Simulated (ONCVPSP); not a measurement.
**Pseudopotential generation, with input and output: Ga**

System: gallium (Ga, Z = 31), core [Ar] 3d10, reference valence 4s2 4p1, valence charge 3.
Method: ONCV potential, PBE, scalar-relativistic, made with ONCVPSP 4.0.1.

## Input
```
# ATOM AND REFERENCE CONFIGURATION
# atsym  z   nc   nv     iexc    psfile
  Ga 31.00    6    2        4      upf
#
#   n    l    f
    1    0    2.00
    2    0    2.00
    2    1    6.00
    3    0    2.00
    3    1    6.00
    3    2   10.00
    4    0    2.00
    4    1    1.00
#
# PSEUDOPOTENTIAL AND OPTIMIZATION
# lmax
    2
#
#   l,   rc,      ep,       ncon, nbas, qcut
    0    1.75    0.00    4    8    3.20
    1    1.80    0.00    4    7    5.00
    2    1.40    0.38    4    8    6.00
#
# LOCAL POTENTIAL
# lloc, lpopt,  rc(5),   dvloc0
    4    3    1.35    1.00
#
# VANDERBILT-KLEINMAN-BYLANDER PROJECTORs
# l, nproj, debl
    0    3    2.10
    1    2    1.90
    2    2    1.10
#
# MODEL CORE CHARGE
# icmod, fcfact, rcfact
    2    0.25    1.00
#
# LOG DERIVATIVE ANALYSIS
# epsh1, epsh2, depsh
   -2.00    5.00    0.02
#
# OUTPUT GRID
# rlmax, drl
    6.00    0.01
#
# TEST CONFIGURATIONS
# ncnf
    4
# nvcnf
#   n    l    f
    2
    4    0    2.00
    4    1    0.00
#
    2
    4    0    1.00
    4    1    0.00
#
    2
    4    0    2.00
    4    1    0.50
#
    2
    4    0    0.00
    4    1    3.00
#
```

Hardware: 1 CPU thread, shared host.

Launched with:
```bash
oncvpsp.x < Ga.dat > Ga.out
```

## The program's output (extracts)
```
ONCVPSP  (Optimized Norm-Conservinng Vanderbilt PSeudopotential)
scalar-relativistic version 4.0.1

#   n    l    f        energy (Ha)
    1    0    2.00    -3.7594425E+02
    2    0    2.00    -4.6389588E+01
    2    1    6.00    -4.0381495E+01
    3    0    2.00    -5.4435284E+00
    3    1    6.00    -3.6330117E+00
    3    2   10.00    -7.0391502E-01
    4    0    2.00    -3.2885947E-01
    4    1    1.00    -9.4783800E-02

Reference configufation results
  iterations    31
  all-electron total energy (Ha)   -1.94393780D+03

Begin loop to  construct optimized pseudo wave functions
and semi-local pseudopoentials for all angular momenta

   Wellstate for l =  0  n =  6
     eigenvalue =   1.7711
     asymptotic potential =   2.2711
     half-point radius =  4.1927

   Wellstate for l =  0  n =  7
     eigenvalue =   3.8711
     asymptotic potential =   4.3711
     half-point radius =  3.8464

Calculating optimized projector #   1

 for l=   0

    Fraction of norm inside rc  0.280107
    Optimizing pswf for qcut=   3.19 a_B^-1,  ecut=   5.10 Ha
    Residual kinetic energy error=  5.62D-03 Ha

    Energy error per electron        Cutoff
         Ha          eV             Ha
         0.01000     0.27211        4.37
         0.00100     0.02721       14.72
         0.00010     0.00272       50.43
         0.00001     0.00027       58.99

Calculating optimized projector #   2

 for l=   0

    Fraction of norm inside rc  0.106900
    Optimizing pswf for qcut=   3.19 a_B^-1,  ecut=   5.10 Ha
    Residual kinetic energy error=  3.00D-02 Ha

    Energy error per electron        Cutoff
         Ha          eV             Ha
         0.01000     0.27211        6.11
         0.00100     0.02721       17.03
         0.00010     0.00272       61.00
         0.00001     0.00027       79.61

Calculating optimized projector #   3

 for l=   0

    Fraction of norm inside rc  0.073058
    Optimizing pswf for qcut=   3.19 a_B^-1,  ecut=   5.10 Ha
    Residual kinetic energy error=  2.23D-01 Ha

    Energy error per electron        Cutoff
         Ha          eV             Ha
         0.01000     0.27211       15.04
         0.00100     0.02721       58.79
         0.00010     0.00272       95.02
         0.00001     0.00027      105.42

   Wellstate for l =  1  n =  6
     eigenvalue =   1.8052
     asymptotic potential =   2.3052
     half-point radius =  4.4912

Calculating optimized projector #   1

 for l=   1

    Fraction of norm inside rc  0.109361
    Optimizing pswf for qcut=   5.00 a_B^-1,  ecut=  12.50 Ha
    Residual kinetic energy error=  2.00D-05 Ha

    Energy error per electron        Cutoff
         Ha          eV             Ha
         0.01000     0.27211        1.42
         0.00100     0.02721        5.01
         0.00010     0.00272        8.22
         0.00001     0.00027       33.76

Calculating optimized projector #   2

 for l=   1

    Fraction of norm inside rc  0.121839
    Optimizing pswf for qcut=   5.00 a_B^-1,  ecut=  12.50 Ha
    Residual kinetic energy error=  5.23D-03 Ha

    Energy error per electron        Cutoff
         Ha          eV             Ha
         0.01000     0.27211        5.97
         0.00100     0.02721       49.42
         0.00010     0.00272       62.29
         0.00001     0.00027       80.11

   Wellstate for l =  2  n =  4
     eigenvalue =   0.3800
     asymptotic potential =   0.8800
     half-point radius =  4.8237

   Wellstate for l =  2  n =  5
     eigenvalue =   1.4800
     asymptotic potential =   1.9800
     half-point radius =  4.0518

Calculating optimized projector #   1

 for l=   2

    Fraction of norm inside rc  0.037376
    Optimizing pswf for qcut=   6.01 a_B^-1,  ecut=  18.06 Ha
    Residual kinetic energy error=  6.21D-02 Ha
 ERROR pspot:  first pseudo wave function has node,          program will stop
 ERROR pspot: try changing psp parameters for this l
```

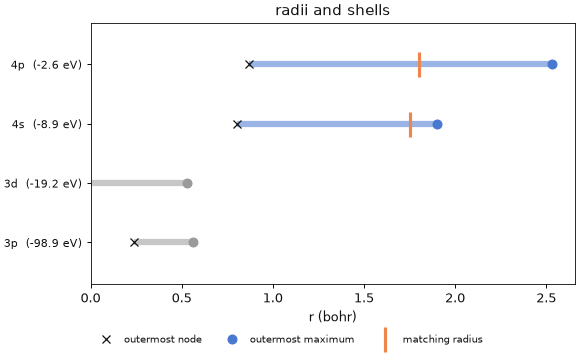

Figure 1. Outer shells of the all-electron reference atom: each bar runs from the outermost node (or the nucleus) to the outermost maximum of u(r); the tick is the radius chosen for the pseudo-wave. Shells without a tick have no pseudo-wave of their own. Levels, nodes and maxima are from ld1.x, scalar-relativistic.

- Radii against the shells: 4s: 1.75 bohr, between node and maximum; 4p: 1.80 bohr, between node and maximum.

## Outcome

```
 quantity                value
  outcome  ended with an error
wall time                1.6 s
```

## What went wrong

The generator stopped with the message “ERROR pspot: first pseudo wave function has node, program will stop”. In words: the optimised pseudo-wave of the first projector has a node, so the radial equation cannot be inverted for a potential. It was at work on the d channel when it stopped.
